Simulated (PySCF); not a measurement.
Geometry relaxation, with input and output: C7H4MoO3S

C7H4MoO3S (Mo(thiophene)(CO)3), computed with PBE0-D3(BJ)/def2-SVP geometry optimisation, gas phase (PySCF 2.14.0).

It belongs to a series of runs on one base structure; here: arene: C6H6 to thiophene.

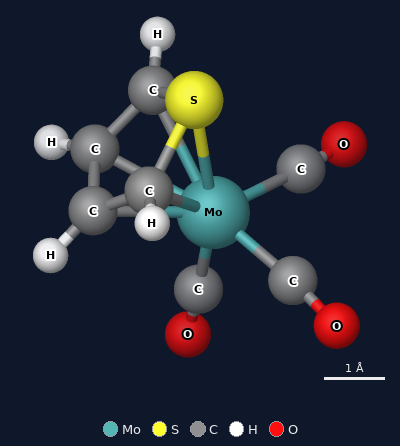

**Figure 1.** The structure as given in the input (ball-and-stick view, seen at a tilt). Sticks mark near contacts.

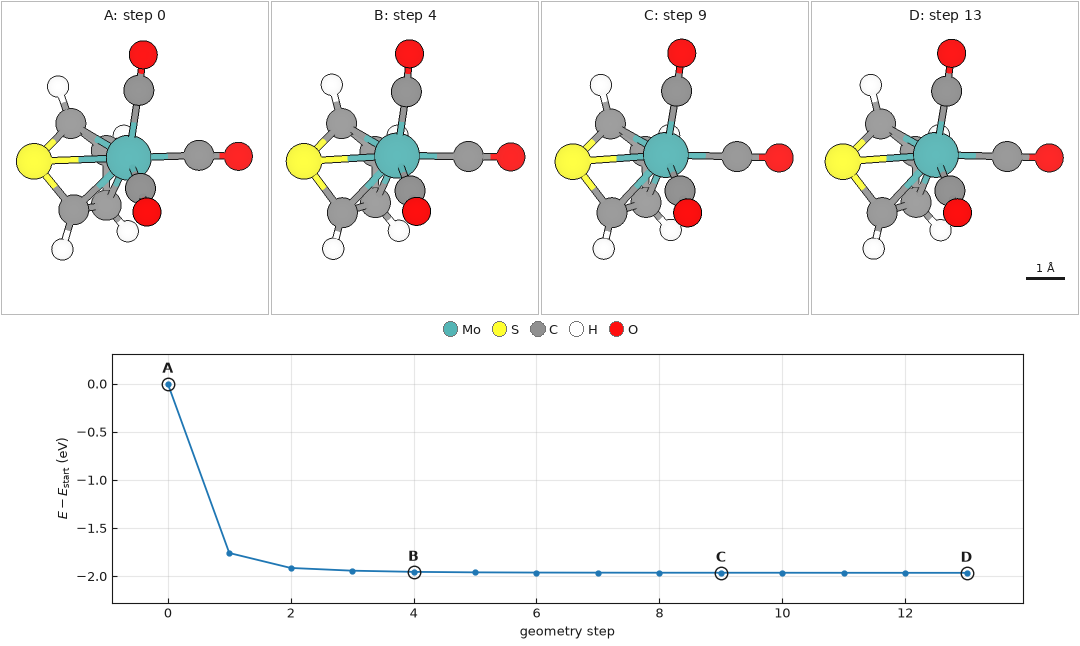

**Figure 2.** Frames of the relaxation (ball-and-stick view, seen at a tilt) above the curves, on which the letters mark them (steps are counted from 0).

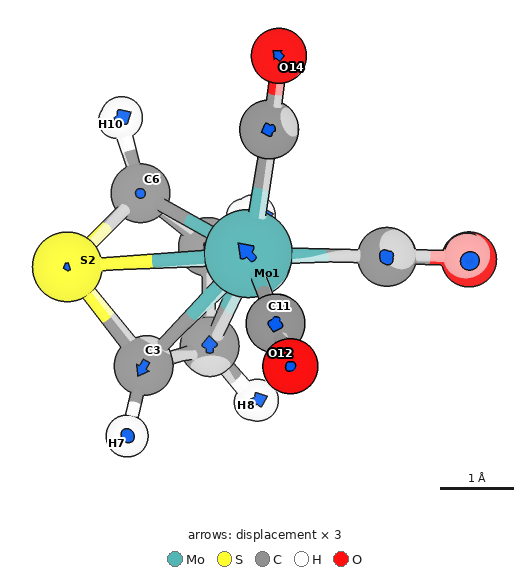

**Figure 3.** Start (faint) and end (solid) with the displacements as blue arrows, magnified 3 times (ball-and-stick view, seen at a tilt). The two geometries are laid on each other by the best rigid fit. The largest moves after the best rigid fit, 0.16 Å, are those of H9 and O16. By element the largest moves are O 0.16 Å, H 0.16 Å, Mo 0.12 Å, C 0.10 Å, S 0.03 Å. Distances before and after: Mo1–C13 2.104 → 1.976 Å, C4–C5 1.533 → 1.429 Å, Mo1–C3 2.190 → 2.291 Å, C15–O16 1.071 → 1.155 Å. Among the angles that change: Mo1–C5–H9 134.0° → 123.7°, Mo1–C6–H10 135.8° → 126.2°, C3–C4–H8 132.1° → 123.3°. The energy falls by 1.965 eV in 13 geometry steps. Largest force component: 9.5 eV/Å at the start, 0.02 eV/Å at the end. (Atoms are counted from 1 in the order of the input.)

The input that produced these results follows, with the program's output.

Input file
```
{"job": {"xc": "PBE0", "basis": "def2-SVP", "d3": "d3bj", "grid": 1, "maxiter": 30, "shake": 0.03, "kind": "geom"}, "charge": 0, "multiplicity": 1}
Mo     0.050590     0.159630    -0.525780
S      0.015450     1.599770     1.629410
C      1.196380     0.377780     1.327810
C      0.833470    -0.890680     1.328390
C     -0.699630    -0.914100     1.333970
C     -1.219270     0.404810     1.392550
H      2.321620     0.652680     1.500100
H      1.385120    -1.777650     1.375380
H     -1.303110    -1.771880     1.497390
H     -2.244250     0.661210     1.614780
C      1.279390     0.961960    -1.722810
O      2.146460     1.410860    -2.387390
C     -1.447890     1.012370    -1.731620
O     -2.251580     1.438490    -2.312490
C     -0.049070    -1.266510    -1.785660
O     -0.048030    -2.092690    -2.467600
```

The first line tells a small driver script what to run in PySCF; the rest is the geometry in Å.

Launched with:
```bash
OMP_NUM_THREADS=1 python <driver script> task.json out
```

Output
```
step   0  E = -960.05225252  max force = 0.184842
step   1  E = -960.11688474  max force = 0.044071
step   2  E = -960.12259143  max force = 0.009783
step   3  E = -960.12363704  max force = 0.004431
step   4  E = -960.12408554  max force = 0.006276
step   5  E = -960.12427563  max force = 0.003720
step   6  E = -960.12435526  max force = 0.001442
step   7  E = -960.12439083  max force = 0.001622
step   8  E = -960.12441396  max force = 0.002225
step   9  E = -960.12442063  max force = 0.001561
step  10  E = -960.12442588  max force = 0.001353
step  11  E = -960.12444043  max force = 0.001255
step  12  E = -960.12444918  max force = 0.001055
step  13  E = -960.12445665  max force = 0.000388
optimisation converged
```

Trajectory as extended XYZ (Å, eV, eV/Å), 14 frames, from step=0 to step=13
```
16
Properties=species:S:1:pos:R:3:forces:R:3 step=0 energy=-26124.35244
Mo    0.0506    0.1596   -0.5258   -4.0618   3.2045  -0.3947
S     0.0155    1.5998    1.6294   -0.2020   0.8067  -0.1389
C     1.1964    0.3778    1.3278    6.1732   3.5394   0.8926
C     0.8335   -0.8907    1.3284   -5.8970  -2.6605   0.1931
C    -0.6996   -0.9141    1.3340    2.5004   1.1844   0.7477
C    -1.2193    0.4048    1.3925    0.3317  -1.6917   0.0951
H     2.3216    0.6527    1.5001   -2.1607  -0.1574  -0.5803
H     1.3851   -1.7776    1.3754    1.2036  -1.2809   0.0845
H    -1.3031   -1.7719    1.4974   -0.5770  -1.0052  -0.1808
H    -2.2443    0.6612    1.6148   -0.4348   0.1065  -0.2845
C     1.2794    0.9620   -1.7228    3.7574   0.8327  -1.7236
O     2.1465    1.4109   -2.3874   -1.9415  -0.5556   0.9998
C    -1.4479    1.0124   -1.7316    7.9067  -4.4113   6.2093
O    -2.2516    1.4385   -2.3125   -7.0489   3.8426  -5.2325
C    -0.0491   -1.2665   -1.7857    0.7341   7.7506   7.5075
O    -0.0480   -2.0927   -2.4676   -0.2833  -9.5049  -8.1944
16
Properties=species:S:1:pos:R:3:forces:R:3 step=1 energy=-26126.11117
Mo    0.0267    0.2033   -0.5309   -0.5451   0.2696  -0.7471
S     0.0139    1.6186    1.6114   -0.0948   0.2469  -0.1697
C     1.2601    0.4064    1.3334    0.4803  -0.2279   0.2629
C     0.7497   -0.8907    1.3658   -1.2721  -1.0253   0.0926
C    -0.7066   -0.9218    1.3624    1.1231   0.3964   0.5013
C    -1.2219    0.3812    1.3847   -0.2658  -0.2574   0.1097
H     2.3095    0.6668    1.4462    0.0650   0.1624  -0.0766
H     1.3077   -1.8244    1.4235    0.3399   0.1718  -0.1139
H    -1.3203   -1.8143    1.4939    0.0782   0.0013  -0.2868
H    -2.2683    0.6310    1.5620    0.0109   0.1520  -0.2356
C     1.3444    1.0217   -1.7685    0.8866   0.0971  -0.3109
O     2.1447    1.5048   -2.4577   -0.8074  -0.3627   0.5558
C    -1.3873    1.0435   -1.6352    1.8529  -1.3765   1.2658
O    -2.2142    1.5199   -2.2380   -1.9501   1.2313  -1.3564
C    -0.0254   -1.3520   -1.7842    0.1852   2.2662   1.9445
O    -0.0471   -2.2280   -2.5024   -0.0869  -1.7454  -1.4357
16
Properties=species:S:1:pos:R:3:forces:R:3 step=2 energy=-26126.26646
Mo    0.0155    0.2134   -0.5290   -0.2504   0.1915  -0.2157
S     0.0157    1.6176    1.6002    0.1076   0.0511  -0.0367
C     1.2695    0.3866    1.3468   -0.0287  -0.3022   0.1470
C     0.7415   -0.9178    1.3701    0.0803  -0.0271   0.0447
C    -0.6791   -0.9148    1.3696   -0.3748  -0.0800   0.3753
C    -1.2274    0.3790    1.3730    0.1003  -0.1616   0.1237
H     2.3171    0.6531    1.4443    0.1246   0.1436  -0.0418
H     1.3205   -1.8442    1.4014    0.1241   0.2197  -0.0868
H    -1.2877   -1.8148    1.4630   -0.0146   0.0073  -0.2365
H    -2.2783    0.6387    1.5066    0.0559   0.0416  -0.1136
C     1.3482    1.0116   -1.7539   -0.0244  -0.1565   0.1513
O     2.1256    1.4980   -2.4470    0.1301   0.0828  -0.1217
C    -1.3999    1.0473   -1.6313    0.2426  -0.3014   0.0818
O    -2.2399    1.5511   -2.2299   -0.2578   0.1826  -0.1372
C    -0.0239   -1.3230   -1.7465   -0.0163   0.5030   0.3331
O    -0.0517   -2.2157   -2.4708    0.0016  -0.3944  -0.2669
16
Properties=species:S:1:pos:R:3:forces:R:3 step=3 energy=-26126.29491
Mo    0.0084    0.2206   -0.5250   -0.0941   0.1792  -0.1040
S     0.0267    1.6143    1.6083    0.0612  -0.0399   0.0026
C     1.2786    0.3797    1.3563   -0.0978  -0.2279   0.1245
C     0.7416   -0.9224    1.3687    0.0294   0.0782   0.0218
C    -0.6858   -0.9246    1.3742    0.0019   0.1043   0.1934
C    -1.2206    0.3748    1.3784    0.0609  -0.0802   0.1413
H     2.3304    0.6561    1.4405   -0.0643   0.0227  -0.0429
H     1.3408   -1.8331    1.3740    0.0722   0.0697  -0.0596
H    -1.2997   -1.8241    1.4242    0.0078   0.0131  -0.1468
H    -2.2690    0.6475    1.4895   -0.0066   0.0414  -0.0568
C     1.3560    1.0086   -1.7425   -0.1190  -0.0760   0.0808
O     2.1361    1.4919   -2.4346    0.1478   0.0474  -0.0860
C    -1.4115    1.0391   -1.6286   -0.1773   0.0696  -0.1537
O    -2.2606    1.5474   -2.2212    0.1775  -0.1228   0.1373
C    -0.0373   -1.3040   -1.7367   -0.0060  -0.1477  -0.1366
O    -0.0684   -2.2058   -2.4593    0.0066   0.0689   0.0848
16
Properties=species:S:1:pos:R:3:forces:R:3 step=4 energy=-26126.30712
Mo    0.0010    0.2302   -0.5222    0.0215   0.1051  -0.1154
S     0.0381    1.6090    1.6271    0.0133  -0.0752  -0.0038
C     1.2799    0.3695    1.3670   -0.0557  -0.0320   0.0789
C     0.7453   -0.9286    1.3629   -0.0434   0.1161   0.0021
C    -0.6840   -0.9251    1.3768    0.0366   0.0311   0.0656
C    -1.2147    0.3750    1.3948    0.0714  -0.0261   0.1031
H     2.3293    0.6521    1.4389    0.0041  -0.0038  -0.0339
H     1.3613   -1.8260    1.3376    0.0023  -0.0304  -0.0245
H    -1.3013   -1.8225    1.3833   -0.0087  -0.0094  -0.0636
H    -2.2613    0.6599    1.4916   -0.0112   0.0006  -0.0198
C     1.3589    1.0085   -1.7366   -0.0684  -0.0069  -0.0059
O     2.1508    1.4818   -2.4246    0.0390  -0.0208   0.0132
C    -1.4231    1.0363   -1.6244   -0.2554   0.1765  -0.1660
O    -2.2797    1.5399   -2.2125    0.2470  -0.1777   0.1613
C    -0.0507   -1.2929   -1.7374   -0.0019  -0.3227  -0.2075
O    -0.0843   -2.2009   -2.4558    0.0094   0.2757   0.2163
16
Properties=species:S:1:pos:R:3:forces:R:3 step=5 energy=-26126.31229
Mo   -0.0038    0.2403   -0.5214    0.0163   0.0811  -0.0657
S     0.0499    1.6023    1.6441   -0.0249  -0.0536  -0.0019
C     1.2843    0.3624    1.3717   -0.0029   0.0737   0.0391
C     0.7464   -0.9310    1.3543    0.0393  -0.0011  -0.0209
C    -0.6821   -0.9267    1.3760    0.0227   0.0018   0.0031
C    -1.2068    0.3736    1.4126    0.0063   0.0372   0.0563
H     2.3346    0.6459    1.4321   -0.0063  -0.0317  -0.0234
H     1.3674   -1.8241    1.3062   -0.0316  -0.0543  -0.0050
H    -1.3025   -1.8218    1.3511   -0.0009  -0.0058  -0.0055
H    -2.2522    0.6647    1.5055   -0.0065  -0.0121  -0.0044
C     1.3561    1.0105   -1.7352   -0.0223  -0.0037  -0.0226
O     2.1603    1.4717   -2.4181    0.0013  -0.0213   0.0215
C    -1.4330    1.0420   -1.6204   -0.1162   0.0888  -0.0633
O    -2.2942    1.5355   -2.2073    0.1153  -0.0864   0.0654
C    -0.0614   -1.2845   -1.7356    0.0066  -0.1913  -0.1069
O    -0.0974   -2.1947   -2.4491    0.0037   0.1787   0.1341
16
Properties=species:S:1:pos:R:3:forces:R:3 step=6 energy=-26126.31446
Mo   -0.0073    0.2498   -0.5211    0.0007   0.0668   0.0086
S     0.0602    1.5956    1.6579   -0.0200  -0.0196   0.0045
C     1.2899    0.3561    1.3711    0.0063   0.0742   0.0068
C     0.7500   -0.9355    1.3438    0.0252  -0.0329  -0.0292
C    -0.6786   -0.9272    1.3747    0.0059  -0.0147  -0.0241
C    -1.2006    0.3731    1.4285    0.0147   0.0150   0.0159
H     2.3409    0.6365    1.4215    0.0120  -0.0199  -0.0113
H     1.3677   -1.8307    1.2793   -0.0406  -0.0311   0.0062
H    -1.3015   -1.8201    1.3337    0.0013  -0.0042   0.0204
H    -2.2453    0.6662    1.5239    0.0003  -0.0140   0.0020
C     1.3509    1.0125   -1.7378    0.0123  -0.0094  -0.0108
O     2.1635    1.4633   -2.4183   -0.0146  -0.0109   0.0077
C    -1.4406    1.0523   -1.6140    0.0225  -0.0124   0.0120
O    -2.3043    1.5373   -2.2010   -0.0275   0.0121  -0.0248
C    -0.0704   -1.2762   -1.7330    0.0025  -0.0112   0.0071
O    -0.1087   -2.1869   -2.4429   -0.0009   0.0123   0.0091
16
Properties=species:S:1:pos:R:3:forces:R:3 step=7 energy=-26126.31543
Mo   -0.0102    0.2582   -0.5200   -0.0296   0.0455   0.0409
S     0.0717    1.5893    1.6693   -0.0039   0.0010   0.0105
C     1.2973    0.3499    1.3672    0.0051   0.0293  -0.0160
C     0.7536   -0.9406    1.3332    0.0392  -0.0305  -0.0301
C    -0.6741   -0.9288    1.3740   -0.0169  -0.0088  -0.0308
C    -1.1925    0.3717    1.4420    0.0016   0.0027  -0.0057
H     2.3500    0.6255    1.4091    0.0066  -0.0090  -0.0021
H     1.3639   -1.8403    1.2579   -0.0222  -0.0082   0.0081
H    -1.2993   -1.8199    1.3275    0.0023  -0.0007   0.0260
H    -2.2365    0.6652    1.5433    0.0020  -0.0064   0.0048
C     1.3450    1.0147   -1.7420    0.0216  -0.0119   0.0039
O     2.1601    1.4580   -2.4241   -0.0122  -0.0016  -0.0080
C    -1.4476    1.0642   -1.6072    0.0804  -0.0550   0.0417
O    -2.3128    1.5452   -2.1940   -0.0715   0.0459  -0.0487
C    -0.0807   -1.2677   -1.7310    0.0028   0.0834   0.0607
O    -0.1223   -2.1785   -2.4389   -0.0052  -0.0759  -0.0552
16
Properties=species:S:1:pos:R:3:forces:R:3 step=8 energy=-26126.31605
Mo   -0.0149    0.2693   -0.5174   -0.0318   0.0001   0.0704
S     0.0918    1.5796    1.6850    0.0175   0.0220   0.0137
C     1.3100    0.3393    1.3581    0.0004  -0.0309  -0.0331
C     0.7605   -0.9496    1.3163    0.0123  -0.0059  -0.0168
C    -0.6667   -0.9313    1.3736   -0.0190  -0.0017  -0.0304
C    -1.1791    0.3701    1.4608   -0.0015  -0.0170  -0.0223
H     2.3650    0.6076    1.3878    0.0025   0.0077   0.0080
H     1.3598   -1.8554    1.2268    0.0064   0.0146   0.0061
H    -1.2960   -1.8195    1.3256    0.0017   0.0016   0.0223
H    -2.2216    0.6647    1.5735    0.0054   0.0037   0.0081
C     1.3349    1.0169   -1.7490    0.0207  -0.0050   0.0135
O     2.1493    1.4511   -2.4379   -0.0069   0.0033  -0.0185
C    -1.4567    1.0816   -1.5935    0.0706  -0.0497   0.0267
O    -2.3239    1.5612   -2.1784   -0.0710   0.0512  -0.0415
C    -0.0993   -1.2542   -1.7292    0.0014   0.1144   0.0736
O    -0.1475   -2.1655   -2.4356   -0.0088  -0.1085  -0.0797
16
Properties=species:S:1:pos:R:3:forces:R:3 step=9 energy=-26126.31624
Mo   -0.0216    0.2815   -0.5129   -0.0458  -0.0371   0.0539
S     0.1242    1.5668    1.7037    0.0307   0.0322   0.0110
C     1.3294    0.3231    1.3426    0.0021  -0.0723  -0.0458
C     0.7709   -0.9624    1.2935   -0.0220   0.0123   0.0030
C    -0.6554   -0.9348    1.3742   -0.0088   0.0075  -0.0206
C    -1.1574    0.3684    1.4853   -0.0122  -0.0244  -0.0322
H     2.3871    0.5820    1.3564   -0.0009   0.0202   0.0156
H     1.3570   -1.8747    1.1867    0.0354   0.0290  -0.0001
H    -1.2909   -1.8187    1.3294    0.0004   0.0044   0.0113
H    -2.1968    0.6665    1.6156    0.0073   0.0136   0.0112
C     1.3194    1.0183   -1.7598    0.0099   0.0050   0.0155
O     2.1286    1.4418   -2.4613   -0.0019   0.0036  -0.0180
C    -1.4708    1.1057   -1.5732    0.0302  -0.0183   0.0054
O    -2.3407    1.5884   -2.1526   -0.0138   0.0205   0.0001
C    -0.1288   -1.2372   -1.7276   -0.0005   0.0803   0.0464
O    -0.1884   -2.1487   -2.4333   -0.0102  -0.0764  -0.0568
16
Properties=species:S:1:pos:R:3:forces:R:3 step=10 energy=-26126.31638
Mo   -0.0277    0.2876   -0.5093   -0.0187  -0.0614   0.0346
S     0.1539    1.5580    1.7136    0.0273   0.0250   0.0031
C     1.3464    0.3097    1.3264    0.0103  -0.0696  -0.0370
C     0.7798   -0.9724    1.2760   -0.0409   0.0168   0.0223
C    -0.6454   -0.9368    1.3761    0.0058   0.0100  -0.0042
C    -1.1380    0.3686    1.5026   -0.0135  -0.0170  -0.0266
H     2.4059    0.5619    1.3283   -0.0050   0.0202   0.0150
H     1.3580   -1.8880    1.1578    0.0433   0.0264  -0.0067
H    -1.2864   -1.8171    1.3387   -0.0014   0.0048  -0.0012
H    -2.1738    0.6715    1.6489    0.0072   0.0165   0.0113
C     1.3046    1.0172   -1.7701   -0.0033   0.0117   0.0054
O     2.1062    1.4342   -2.4841    0.0026   0.0015  -0.0083
C    -1.4812    1.1231   -1.5534   -0.0350   0.0275  -0.0280
O    -2.3529    1.6127   -2.1255    0.0345  -0.0103   0.0314
C    -0.1564   -1.2266   -1.7266   -0.0061   0.0031  -0.0067
O    -0.2275   -2.1379   -2.4329   -0.0071  -0.0053  -0.0044
16
Properties=species:S:1:pos:R:3:forces:R:3 step=11 energy=-26126.31678
Mo   -0.0313    0.2867   -0.5077   -0.0039  -0.0502  -0.0036
S     0.1724    1.5561    1.7133    0.0103   0.0053  -0.0045
C     1.3567    0.3028    1.3157    0.0166  -0.0282  -0.0217
C     0.7854   -0.9766    1.2692   -0.0450   0.0051   0.0277
C    -0.6393   -0.9364    1.3792    0.0197   0.0072   0.0069
C    -1.1261    0.3710    1.5093   -0.0075  -0.0010  -0.0150
H     2.4168    0.5527    1.3123   -0.0027   0.0112   0.0082
H     1.3630   -1.8920    1.1472    0.0296   0.0119  -0.0090
H    -1.2835   -1.8145    1.3484   -0.0024   0.0033  -0.0061
H    -2.1593    0.6785    1.6647    0.0058   0.0121   0.0096
C     1.2955    1.0138   -1.7770   -0.0142   0.0107  -0.0076
O     2.0911    1.4294   -2.4983    0.0034  -0.0020   0.0044
C    -1.4879    1.1297   -1.5423   -0.0598   0.0512  -0.0301
O    -2.3602    1.6265   -2.1077    0.0616  -0.0331   0.0441
C    -0.1741   -1.2254   -1.7264   -0.0096  -0.0645  -0.0484
O    -0.2535   -2.1363   -2.4335   -0.0022   0.0610   0.0452
16
Properties=species:S:1:pos:R:3:forces:R:3 step=12 energy=-26126.31701
Mo   -0.0314    0.2839   -0.5081    0.0042  -0.0400  -0.0148
S     0.1711    1.5576    1.7101    0.0056  -0.0015  -0.0062
C     1.3557    0.3034    1.3158    0.0193   0.0012  -0.0140
C     0.7848   -0.9758    1.2715   -0.0336  -0.0090   0.0232
C    -0.6400   -0.9360    1.3796    0.0186   0.0055   0.0095
C    -1.1273    0.3717    1.5067   -0.0014   0.0031  -0.0104
H     2.4155    0.5548    1.3140   -0.0031   0.0043   0.0045
H     1.3657   -1.8894    1.1510    0.0152   0.0049  -0.0069
H    -1.2840   -1.8142    1.3494   -0.0029   0.0009  -0.0042
H    -2.1602    0.6804    1.6617    0.0030   0.0069   0.0078
C     1.2960    1.0129   -1.7760   -0.0110   0.0097  -0.0080
O     2.0922    1.4308   -2.4954   -0.0002  -0.0041   0.0055
C    -1.4873    1.1270   -1.5431   -0.0336   0.0374  -0.0101
O    -2.3589    1.6254   -2.1076    0.0305  -0.0179   0.0223
C    -0.1735   -1.2282   -1.7276   -0.0082  -0.0542  -0.0373
O    -0.2527   -2.1383   -2.4356   -0.0025   0.0528   0.0392
16
Properties=species:S:1:pos:R:3:forces:R:3 step=13 energy=-26126.31722
Mo   -0.0315    0.2799   -0.5091    0.0019  -0.0199  -0.0196
S     0.1687    1.5593    1.7050    0.0073  -0.0037  -0.0059
C     1.3545    0.3044    1.3153    0.0070   0.0187  -0.0053
C     0.7839   -0.9749    1.2749   -0.0041  -0.0140   0.0114
C    -0.6408   -0.9358    1.3805    0.0069   0.0020   0.0125
C    -1.1290    0.3724    1.5030    0.0018   0.0061  -0.0026
H     2.4138    0.5574    1.3156    0.0013  -0.0018   0.0006
H     1.3682   -1.8869    1.1566   -0.0012  -0.0002  -0.0036
H    -1.2846   -1.8142    1.3519   -0.0017   0.0002  -0.0027
H    -2.1615    0.6822    1.6581    0.0002   0.0002   0.0037
C     1.2963    1.0121   -1.7749   -0.0040   0.0044  -0.0012
O     2.0941    1.4336   -2.4904   -0.0025  -0.0035  -0.0004
C    -1.4868    1.1246   -1.5442    0.0120   0.0036   0.0165
O    -2.3570    1.6249   -2.1079   -0.0138   0.0076  -0.0053
C    -0.1721   -1.2323   -1.7293   -0.0058  -0.0082  -0.0062
O    -0.2505   -2.1408   -2.4386   -0.0054   0.0085   0.0079
```

Summary

- outcome: converged
- total energy: −960.124457 hartree
- dipole moment: 6.18 D
- point group: C1
- hardware: 1 CPU thread, shared host
- wall time: 5 min
- peak memory: 1.1 GiB

Notes

The run takes a singlet; with an open-shell metal another spin state may lie lower.

Hardware: one thread of Intel Xeon 6975P-C. The machine was shared with other jobs.
